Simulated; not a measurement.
# La on Ta(110): change of the work function

How does La on the hollow site change the work function of Ta(110) as the layer fills?

Calculated with an electronic-structure code; plane-wave DFT, PBE, built-in PAW.

**1. Starting point**

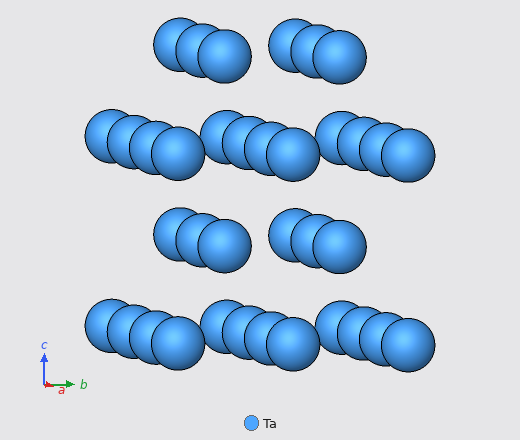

The starting structure, seen from the side, with the c axis up (tantalum blue). 3×2×1 cells are drawn. Some periodic images of atoms are drawn too.

The cell holds 4 atoms: 4 Ta. Cell: a = 2.867 Å, b = 2.867 Å, c = 25.022 Å, α = 90.0°, β = 90.0°, γ = 70.5°. Vacuum lies along c.

**2. The clean slab**

The bare slab comes first, as the zero from which every change is counted. The two lowest layers are held at bulk places and the upper ones relax. The dipole correction removes the false field that a one-sided slab makes across the periodic vacuum, so each face gets a flat vacuum level of its own.

input.yaml

```yaml
crystal:
  lattice:
    - [2.3405234457, -1.655, 0.0]
    - [2.3405234457, 1.655, 0.0]
    - [0.0, 0.0, 25.0215703372]
  atoms:
    - { symbol: Ta, position: [0.0, 0.0, 0.3596896549] }
    - { symbol: Ta, position: [0.5, 0.5, 0.453229885] }
    - { symbol: Ta, position: [0.0, 0.0, 0.546770115] }
    - { symbol: Ta, position: [0.5, 0.5, 0.6403103451] }
kpoints:
  mp_grid: { grid: [12, 12, 1] }
hamiltonian:
  xc: pbe
scf:
  occupations: { method: fermi_dirac, width: 0.1 }
  convergence: { dr2_threshold: 1.0e-08 }
efield:
  axis: 3
  dipole_correction: true
  ramp_position: 0.97
  ramp_width: 0.06
relax:
  f_tol: 0.02
  max_steps: 60
  constraints: [{ sites: [0, 1] }]
output:
  write_potential: true
  write_density: true
  volumetric_format: npy
```

Started as:

```console
> dft run input.yaml --threads 4 --pin off --max-ram 16384MiB --backend cpu --events-out ev --progress --plain --runs-dir out
```

Numbers of over 12 decimals in the logs are rounded to 6 here.

The log of the run:

```text
Engine: dft, aarch64-unknown-linux-gnu
Pseudopotentials: kind: paw
Pseudopotential: Ta, paw, valence charge 13, recommended cutoff 420 eV (normal), Ta.paw
Functional definition: PBE
  parameter kappa = 0.804
  parameter beta = 0.066725
  exchange = pbe_x(kappa = kappa, mu = beta*pi^2/3)
  correlation = pbe_c(beta = beta)
Crystal: 4 atoms, lattice volume = 193.845 Å³
Basis set: ecut = 420 eV, 3793 PW (Γ), exchange–correlation on 40×40×360 points (8 copies of the dense FFT grid, shifted against one another)
Bands: 32, of which v1, the nominal top of the filled ones, is band 26 counted from 1 (25 counted from 0)
Symmetry: 4 space group operations
k-points: 43 of 144
Non-local potential: Ta, projectors of the file, l = 0: 3, l = 1: 2, l = 2: 2, l = 3: 1
PAW form: soft (Blöchl's): semilocal exchange-correlation on the pseudo side does not see the compensation charge
PAW one-centre angular grid: Ta, 590 points (default); XC on 64 Gauss nodes
Initial density: superposition of atomic densities (neutral atoms: chi_scale 0, normalization atom), corrected by the library's trained network
Initial wavefunctions: pseudopotential atomic-orbital guess
Functional: x = pbe(κ = 0.804, μ = 0.219515), c = pbe(β = 0.066725)
SCF iter   1: F=—  HF=-39726.805781 eV  |F-HF|=—  |Δ(HF+E_count)|=         —  Δρ=5.76e-3  dr2=1.31e0  ethr=1.77e-3  p=0.000 e·Å  D=2.87e-15 V/Å  ΔV_dip=-0.00 eV  dr2_dipole=3.97e-7  V_vac-E_F(+/−)=4.99/4.99 eV  ⟨swp⟩=7.2  Hψ=6700  notcnv=0
efield: sawtooth ramp at fractional position 0.9700 (set: `efield.ramp_position`, or a place that a band, a saddle search or an elastic batch's reference lends), width 0.0600; the density the first Hamiltonian is built on has a dipole p = 0.000 e·Å; the dipole correction subtracts the counter field D = 2.87e-15 V/Å, which shifts the + side's vacuum level by -0.00 eV against the − side's; the planar-averaged density in the ramp window peaks in size at 1.7e-5 e/Å³
preconditioner: auto → LDOS  [metal: Δε(μ)=0.027 eV  Ē_g=3.845 eV  σ=0.100 eV  W_gap=0.07  n_scr=16 (ndim 8)  ℏωp=11.9 eV  f_vac=0.544  D(μ)=5.69/eV (n_scr^D=18)  β→1.0]
SCF iter   2: F=—  HF=-39726.762829 eV  |F-HF|=—  |Δ(HF+E_count)|=   4.30e-2  Δρ=1.63e-3  dr2=8.36e-3  ethr=1.77e-3  p=0.000 e·Å  D=1.67e-5 V/Å  ΔV_dip=-0.00 eV  dr2_dipole=3.15e-7  V_vac-E_F(+/−)=4.81/4.81 eV  ⟨swp⟩=1.4  Hψ=1741  notcnv=0
SCF iter   3: F=—  HF=-39726.763830 eV  |F-HF|=—  |Δ(HF+E_count)|=   1.00e-3  Δρ=5.10e-4  dr2=2.77e-3  ethr=1.61e-5  p=0.000 e·Å  D=3.06e-6 V/Å  ΔV_dip=-0.00 eV  dr2_dipole=3.35e-9  V_vac-E_F(+/−)=4.83/4.83 eV  ⟨swp⟩=2.9  Hψ=2823  notcnv=0
SCF iter   4: F=—  HF=-39726.763797 eV  |F-HF|=—  |Δ(HF+E_count)|=   3.32e-5  Δρ=1.73e-4  dr2=1.10e-4  ethr=5.34e-6  p=0.000 e·Å  D=2.16e-6 V/Å  ΔV_dip=-0.00 eV  dr2_dipole=4.75e-12  V_vac-E_F(+/−)=4.82/4.82 eV  ⟨swp⟩=2.3  Hψ=2226  notcnv=0
SCF iter   5: F=—  HF=-39726.763802 eV  |F-HF|=—  |Δ(HF+E_count)|=   5.00e-6  Δρ=5.33e-5  dr2=4.45e-6  ethr=2.12e-7  p=0.000 e·Å  D=1.34e-6 V/Å  ΔV_dip=-0.00 eV  dr2_dipole=4.23e-11  V_vac-E_F(+/−)=4.81/4.81 eV  ⟨swp⟩=2.5  Hψ=2216  notcnv=0
SCF iter   6: F=—  HF=-39726.763676 eV  |F-HF|=—  |Δ(HF+E_count)|=   1.25e-4  Δρ=2.05e-5  dr2=1.62e-6  ethr=8.57e-9  p=0.000 e·Å  D=6.97e-7 V/Å  ΔV_dip=-0.00 eV  dr2_dipole=2.92e-13  V_vac-E_F(+/−)=4.81/4.81 eV  ⟨swp⟩=2.7  Hψ=2519  notcnv=0
SCF iter   7: F=—  HF=-39726.763677 eV  |F-HF|=—  |Δ(HF+E_count)|=   4.16e-7  Δρ=5.04e-6  dr2=4.42e-8  ethr=3.12e-9  p=0.000 e·Å  D=3.02e-7 V/Å  ΔV_dip=-0.00 eV  dr2_dipole=1.73e-12  V_vac-E_F(+/−)=4.81/4.81 eV  ⟨swp⟩=2.7  Hψ=2586  notcnv=0
SCF iter   8: F=-39726.763677 eV  HF=-39726.763677 eV  |F-HF|=1.95e-8  |Δ(HF+E_count)|=   7.49e-8  Δρ=1.58e-6  dr2=3.85e-9  ethr=1.92e-11  p=0.000 e·Å  D=1.31e-7 V/Å  ΔV_dip=-0.00 eV  dr2_dipole=1.82e-13  V_vac-E_F(+/−)=4.81/4.81 eV  ⟨swp⟩=10.9  Hψ=10415  notcnv=0
SCF 1 converged in 8 iterations: F = -39726.763677 eV  dr2 = 3.85e-9
  greatest PAW one-centre occupation: 0.999 electrons in one spin orbital (limit 2), on the Ta atom at site 0 (counted from 0), in its partial waves of l = 0
relax step   1: F+E_penalty+E_count = -39726.76367691 eV  Δ(F+E_penalty+E_count) = +0.000e0 eV  max|allowed force component| = 4.148e-1 eV/Å  Δτ_max = 0.0000 Å  (8 SCF iters, accepted)
Initial density: handed on by an earlier stage of this run
Initial wavefunctions: those handed on with the density
iter 1 solved again at ethr=2.39e-3 eV; its pass at ethr=3.10e-3 eV (dr2=1.24e0 eV) is discarded
SCF iter   1: F=—  HF=-39726.839725 eV  |F-HF|=—  |Δ(HF+E_count)|=         —  Δρ=9.90e-3  dr2=1.15e0  ethr=2.39e-3  p=0.000 e·Å  D=1.07e-6 V/Å  ΔV_dip=-0.00 eV  dr2_dipole=5.18e-3  V_vac-E_F(+/−)=4.85/4.85 eV  ⟨swp⟩=1.1  Hψ=5524  notcnv=0
efield: sawtooth ramp at fractional position 0.9700 (set: `efield.ramp_position`, or a place that a band, a saddle search or an elastic batch's reference lends), width 0.0600; the density the first Hamiltonian is built on has a dipole p = 0.000 e·Å; the dipole correction subtracts the counter field D = 1.07e-6 V/Å, which shifts the + side's vacuum level by -0.00 eV against the − side's; the planar-averaged density in the ramp window peaks in size at 9.3e-6 e/Å³
preconditioner: auto → LDOS  [metal: Δε(μ)=0.002 eV  Ē_g=3.957 eV  σ=0.100 eV  W_gap=0.00  n_scr=16 (ndim 8)  ℏωp=11.9 eV  f_vac=0.555  D(μ)=5.52/eV (n_scr^D=18)  β→1.0]
SCF iter   2: F=—  HF=-39726.769057 eV  |F-HF|=—  |Δ(HF+E_count)|=   7.07e-2  Δρ=5.59e-3  dr2=2.66e-1  ethr=2.21e-3  p=0.012 e·Å  D=1.12e-2 V/Å  ΔV_dip=-0.28 eV  dr2_dipole=6.71e-3  V_vac-E_F(+/−)=4.53/4.81 eV  ⟨swp⟩=3.0  Hψ=2184  notcnv=0
SCF iter   3: F=—  HF=-39726.745759 eV  |F-HF|=—  |Δ(HF+E_count)|=   2.33e-2  Δρ=1.82e-3  dr2=2.99e-2  ethr=5.11e-4  p=0.006 e·Å  D=5.53e-3 V/Å  ΔV_dip=-0.14 eV  dr2_dipole=1.11e-3  V_vac-E_F(+/−)=4.69/4.83 eV  ⟨swp⟩=3.1  Hψ=2953  notcnv=0
SCF iter   4: F=—  HF=-39726.742032 eV  |F-HF|=—  |Δ(HF+E_count)|=   3.73e-3  Δρ=4.37e-4  dr2=8.85e-4  ethr=5.74e-5  p=0.006 e·Å  D=5.97e-3 V/Å  ΔV_dip=-0.15 eV  dr2_dipole=2.49e-5  V_vac-E_F(+/−)=4.67/4.82 eV  ⟨swp⟩=2.3  Hψ=2120  notcnv=0
SCF iter   5: F=—  HF=-39726.742227 eV  |F-HF|=—  |Δ(HF+E_count)|=   1.95e-4  Δρ=1.46e-4  dr2=1.02e-4  ethr=1.70e-6  p=0.006 e·Å  D=5.82e-3 V/Å  ΔV_dip=-0.15 eV  dr2_dipole=1.05e-5  V_vac-E_F(+/−)=4.68/4.82 eV  ⟨swp⟩=2.2  Hψ=2050  notcnv=0
SCF iter   6: F=—  HF=-39726.742256 eV  |F-HF|=—  |Δ(HF+E_count)|=   2.93e-5  Δρ=4.66e-5  dr2=2.46e-5  ethr=1.96e-7  p=0.006 e·Å  D=5.53e-3 V/Å  ΔV_dip=-0.14 eV  dr2_dipole=6.35e-6  V_vac-E_F(+/−)=4.68/4.82 eV  ⟨swp⟩=2.4  Hψ=2107  notcnv=0
SCF iter   7: F=—  HF=-39726.742246 eV  |F-HF|=—  |Δ(HF+E_count)|=   1.02e-5  Δρ=1.66e-5  dr2=2.34e-6  ethr=4.72e-8  p=0.006 e·Å  D=5.42e-3 V/Å  ΔV_dip=-0.14 eV  dr2_dipole=1.74e-8  V_vac-E_F(+/−)=4.69/4.82 eV  ⟨swp⟩=2.3  Hψ=1764  notcnv=0
SCF iter   8: F=—  HF=-39726.742124 eV  |F-HF|=—  |Δ(HF+E_count)|=   1.22e-4  Δρ=4.53e-6  dr2=6.34e-8  ethr=4.51e-9  p=0.006 e·Å  D=5.34e-3 V/Å  ΔV_dip=-0.13 eV  dr2_dipole=2.64e-9  V_vac-E_F(+/−)=4.69/4.82 eV  ⟨swp⟩=2.0  Hψ=1815  notcnv=0
SCF iter   9: F=—  HF=-39726.742124 eV  |F-HF|=—  |Δ(HF+E_count)|=   6.07e-8  Δρ=1.58e-6  dr2=1.93e-8  ethr=1.92e-11  p=0.006 e·Å  D=5.32e-3 V/Å  ΔV_dip=-0.13 eV  dr2_dipole=5.06e-9  V_vac-E_F(+/−)=4.69/4.82 eV  ⟨swp⟩=11.3  Hψ=10973  notcnv=0
SCF iter  10: F=-39726.742124 eV  HF=-39726.742124 eV  |F-HF|=1.79e-9  |Δ(HF+E_count)|=   1.34e-8  Δρ=5.81e-7  dr2=1.34e-9  ethr=1.92e-11  p=0.006 e·Å  D=5.31e-3 V/Å  ΔV_dip=-0.13 eV  dr2_dipole=4.40e-10  V_vac-E_F(+/−)=4.69/4.82 eV  ⟨swp⟩=10.0  Hψ=9405  notcnv=0
SCF 2 converged in 10 iterations: F = -39726.742124 eV  dr2 = 1.34e-9
  greatest PAW one-centre occupation: 1.000 electrons in one spin orbital (limit 2), on the Ta atom at site 3 (counted from 0), in its partial waves of l = 0
relax step   2: F+E_penalty+E_count = -39726.74212442 eV  Δ(F+E_penalty+E_count) = +2.155e-2 eV  max|allowed force component| = 7.793e-1 eV/Å  Δτ_max = 0.1926 Å  (10 SCF iters, rejected (line search))
iter 1 solved again at ethr=8.38e-4 eV; its pass at ethr=3.10e-3 eV (dr2=4.36e-1 eV) is discarded
SCF iter   1: F=—  HF=-39726.815846 eV  |F-HF|=—  |Δ(HF+E_count)|=         —  Δρ=5.63e-3  dr2=4.24e-1  ethr=8.38e-4  p=0.006 e·Å  D=5.31e-3 V/Å  ΔV_dip=-0.13 eV  dr2_dipole=4.73e-3  V_vac-E_F(+/−)=4.67/4.80 eV  ⟨swp⟩=1.2  Hψ=4821  notcnv=0
efield: sawtooth ramp at fractional position 0.9700 (set: `efield.ramp_position`, or a place that a band, a saddle search or an elastic batch's reference lends), width 0.0600; the density the first Hamiltonian is built on has a dipole p = 0.006 e·Å; the dipole correction subtracts the counter field D = 5.31e-3 V/Å, which shifts the + side's vacuum level by -0.13 eV against the − side's; the planar-averaged density in the ramp window peaks in size at 5.6e-6 e/Å³
preconditioner: auto → LDOS  [metal: Δε(μ)=0.011 eV  Ē_g=3.847 eV  σ=0.100 eV  W_gap=0.03  n_scr=16 (ndim 8)  ℏωp=11.9 eV  f_vac=0.548  D(μ)=5.97/eV (n_scr^D=30)  β→1.0]
SCF iter   2: F=—  HF=-39726.790129 eV  |F-HF|=—  |Δ(HF+E_count)|=   2.57e-2  Δρ=3.00e-3  dr2=5.27e-2  ethr=8.15e-4  p=-0.002 e·Å  D=-1.66e-3 V/Å  ΔV_dip=0.04 eV  dr2_dipole=2.68e-3  V_vac-E_F(+/−)=4.86/4.82 eV  ⟨swp⟩=2.7  Hψ=2118  notcnv=0
SCF iter   3: F=—  HF=-39726.784849 eV  |F-HF|=—  |Δ(HF+E_count)|=   5.28e-3  Δρ=1.14e-3  dr2=1.41e-2  ethr=1.01e-4  p=0.002 e·Å  D=2.13e-3 V/Å  ΔV_dip=-0.05 eV  dr2_dipole=1.26e-3  V_vac-E_F(+/−)=4.77/4.82 eV  ⟨swp⟩=2.8  Hψ=2591  notcnv=0
SCF iter   4: F=—  HF=-39726.783334 eV  |F-HF|=—  |Δ(HF+E_count)|=   1.52e-3  Δρ=3.41e-4  dr2=1.45e-3  ethr=2.72e-5  p=0.002 e·Å  D=1.77e-3 V/Å  ΔV_dip=-0.04 eV  dr2_dipole=2.49e-4  V_vac-E_F(+/−)=4.77/4.82 eV  ⟨swp⟩=2.0  Hψ=1772  notcnv=0
SCF iter   5: F=—  HF=-39726.783268 eV  |F-HF|=—  |Δ(HF+E_count)|=   6.56e-5  Δρ=1.01e-4  dr2=7.32e-5  ethr=2.78e-6  p=0.002 e·Å  D=1.73e-3 V/Å  ΔV_dip=-0.04 eV  dr2_dipole=4.36e-6  V_vac-E_F(+/−)=4.77/4.82 eV  ⟨swp⟩=2.1  Hψ=1774  notcnv=0
SCF iter   6: F=—  HF=-39726.783249 eV  |F-HF|=—  |Δ(HF+E_count)|=   1.90e-5  Δρ=2.91e-5  dr2=2.16e-6  ethr=1.41e-7  p=0.002 e·Å  D=1.85e-3 V/Å  ΔV_dip=-0.05 eV  dr2_dipole=9.87e-8  V_vac-E_F(+/−)=4.77/4.82 eV  ⟨swp⟩=2.8  Hψ=2503  notcnv=0
SCF iter   7: F=—  HF=-39726.783127 eV  |F-HF|=—  |Δ(HF+E_count)|=   1.22e-4  Δρ=1.01e-5  dr2=3.48e-7  ethr=4.15e-9  p=0.002 e·Å  D=1.92e-3 V/Å  ΔV_dip=-0.05 eV  dr2_dipole=1.11e-8  V_vac-E_F(+/−)=4.77/4.82 eV  ⟨swp⟩=2.3  Hψ=2301  notcnv=0
SCF iter   8: F=—  HF=-39726.783127 eV  |F-HF|=—  |Δ(HF+E_count)|=   2.34e-7  Δρ=2.98e-6  dr2=4.09e-8  ethr=6.70e-10  p=0.002 e·Å  D=1.98e-3 V/Å  ΔV_dip=-0.05 eV  dr2_dipole=1.09e-10  V_vac-E_F(+/−)=4.77/4.82 eV  ⟨swp⟩=2.3  Hψ=2073  notcnv=0
SCF iter   9: F=-39726.783127 eV  HF=-39726.783127 eV  |F-HF|=3.39e-9  |Δ(HF+E_count)|=   3.83e-8  Δρ=1.03e-6  dr2=5.51e-9  ethr=1.92e-11  p=0.002 e·Å  D=1.99e-3 V/Å  ΔV_dip=-0.05 eV  dr2_dipole=6.10e-10  V_vac-E_F(+/−)=4.77/4.82 eV  ⟨swp⟩=10.8  Hψ=10464  notcnv=0
SCF 3 converged in 9 iterations: F = -39726.783127 eV  dr2 = 5.51e-9
relax step   3: F+E_penalty+E_count = -39726.78312741 eV  Δ(F+E_penalty+E_count) = -1.945e-2 eV  max|allowed force component| = 1.779e-2 eV/Å  Δτ_max = 0.0888 Å  (9 SCF iters, accepted)
NSCF: frozen V_eff on 43 k-points
the band table was solved once a step of the walk had ended and its energy, with any forces and stress, was formed, with the checks that follow a solve (7258 applications of the Hamiltonian). They found nothing against the state; the energy, forces and stress were not computed again (output.eigenvalues in the input reference)
WARN: The output density's exchange-correlation potential varies sharply where the density is thin. Do not read a vacuum level from v_tot or v_xc, or from such a field of the output density. On a cell that repeats whose density bears no net charge and no dipole along the vacuum's axis use v_es (v_loc + v_h of the components); under efield.dipole_correction with no amplitude use v_es + v_field, which holds any externa [...]
SCF converged after 9 iterations
Free energy (F): -39726.783127 eV
Harris-Foulkes:  -39726.783127 eV  (|F-HF|=3.39e-9)
Internal energy: -39726.594280 eV  (E = F + TS)
E sigma→0 (E₀):  -39726.688704 eV
Entropy (-TS):   -0.188848 eV (-47.212 meV/atom)
Fermi energy:    4.106388 eV
Dipole field:    D = 0.002028 V/Å  (p = 0.002172 e·Å, saw-weighted, corrected)
Work function:   Φ+ = 4.7668 eV   Φ− = 4.8176 eV
Levels:          The Fermi level and band energies are counted from a zero that moves with the ramp; work functions are not
--- Per-component energies (eV) ---
  E_band       = -1175.816873
  E_kinetic    = 1457.922004
  E_local      = -55624.545187  (includes V_loc(G=0)·N_el)
  E_nonlocal   = 59.651063
  E_hartree    = 27096.646443
  E_xc         = -870.143284
  E_vxc        = -811.251716  (∫ρ·V_xc dr)
  E_paw        = -33585.914433  (= ΣΔE_a)
  E_vpaw       = -450.895849  (= ΣTr[D̂ρ^β])
  E_aug_tail   = 0.000571  (compensation charges beyond the density's cutoff)
  E_efield     = 0.000002  (sawtooth field / dipole correction)
  E_vefield    = 0.002282  (∫n·V_field dr)
  E_ewald      = 21739.788541
  E_smearing   = -0.188848  (= −TS)
  E_closure    = -0.000000  (closes the sum)
  Σ components = -39726.783127   (vs F -39726.783127, Δ=0.00e0)
--- Forces (eV/Å), atoms counted from 1 ---
  atom   1  Ta     0.00000000     0.00000000     0.43128867
  atom   2  Ta     0.00000000     0.00000000    -0.43322402
  atom   3  Ta     0.00000000     0.00000000    -0.01585177
  atom   4  Ta     0.00000000     0.00000000     0.01778526
  max |Σ_I F_I| component: 1.87e-6 eV/Å
--- Band table (eV; the first three rows and the last of 43) ---
  k-point 0: bands = [... 22 lower, 3.5859, 3.8018, 3.9092, 4.4738, 4.5203, 4.6621, 5.1191, 5.3470, ... 2 higher]
  k-point 1: bands = [... 22 lower, 3.5025, 3.7840, 3.9078, 4.2606, 4.4534, 4.7338, 5.0508, 5.2065, ... 2 higher]
  k-point 2: bands = [... 22 lower, 3.3305, 3.6231, 3.8165, 3.9022, 4.1304, 4.4107, 5.2264, 5.4658, ... 2 higher]
  k-point 42: bands = [... 22 lower, 2.9030, 3.3565, 4.2352, 5.6752, 5.9858, 6.4812, 6.5254, 6.5718, ... 2 higher]
--- Relaxed structure (3 steps of the walk, 2 accepted, 0 SCFs on fresh bases) ---
  F+E_penalty+E_count = -39726.78312741 eV   max|allowed force component| = 1.779e-2 eV/Å
  atoms:
    - { symbol: Ta, position: [0.0, 0.0, 0.3596896549] }
    - { symbol: Ta, position: [0.5, 0.5, 0.453230] }
    - { symbol: Ta, position: [0.0, 0.0, 0.546866] }
    - { symbol: Ta, position: [0.5, 0.5, 0.636762] }
```

The job ended after 22 s (4 threads of Arm Neoverse V1, shared host; peak memory 0.56 GiB).

Relaxation path:

```
step  energy less that of the first step (eV)  largest force component (eV/Å)
   1                                   0.0000                          0.4148
   2                                   0.0216                          0.7793
   3                                  -0.0194                          0.0178
```

Relaxation step 2 was tried and not accepted.

The run keeps the 4 symmetry operations that it works with, so distortions that break them were not tested.

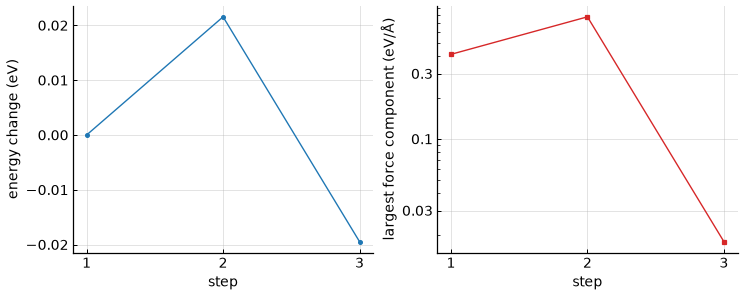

Energy and largest force along the relaxation.

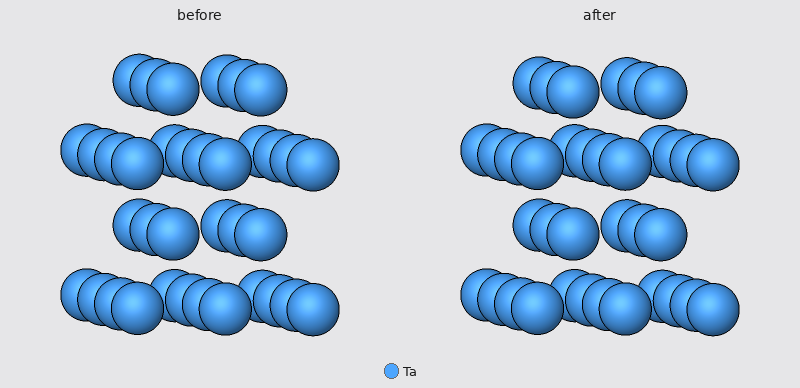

The structure before and after the relaxation, drawn at the same scale.

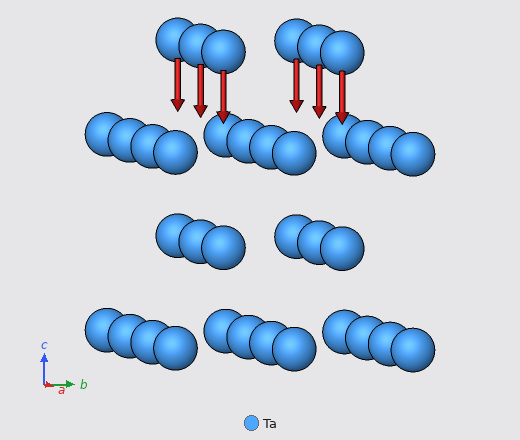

Displacements in the relaxation, exaggerated; the longest in the cell stands for 0.09 Å. 3×2×1 cells are drawn. Some periodic images of atoms are drawn too.

The atoms that moved most (Å):

```csv
atom,dx,dy,dz,length
Ta4,0.000,0.000,-0.089,0.089
```

Numbers from this step:

- energy at zero smearing: -39726.6887 eV
- work function, upper face: 4.767 eV
- work function, lower face: 4.818 eV
- dipole along the normal: 0.002172 e·Å
- step between the vacuum levels: -0.05074 eV

Running mean over 2.341 Å of the planar mean; the ramp of the sawtooth is left out. Electron's electrostatic potential energy less the Fermi level against z:

```csv
z (Å),electron's electrostatic potential energy less the Fermi level (eV)
4,4.82
5,4.80
6,4.62
7,2.96
8,-5.19
9,-10.1
10,-10.0
11,-9.98
12,-9.96
13,-9.96
14,-10.3
15,-10.9
16,-10.1
17,-4.55
18,3.18
19,4.60
20,4.75
21,4.77
```

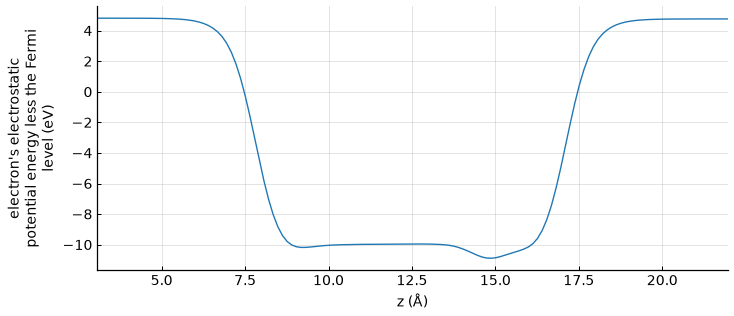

Electron's electrostatic potential energy less the Fermi level against z.

The relaxation took 3 steps and lowered the energy by 0.019 eV; the largest force on the free atoms ends at 0.018 eV/Å.

The work function of the upper face is 4.77 eV.

(Continued in part 2 of 4.)

[Logs are printed without paths, hosts, clocks, repeated set-up lines and the standing remarks that a program may print on its own settings, such as how far it seeks lower states.]

[Hosts, paths, dates, database ids (printed as entryN), source tags and the programs' standing remarks are cut or masked in the printed files.]

[Maps of the electrostatic potential energy from the program leave out the sawtooth potential of an applied field or a dipole correction, so their vacuum need not be flat; planar profiles and work functions include it.]
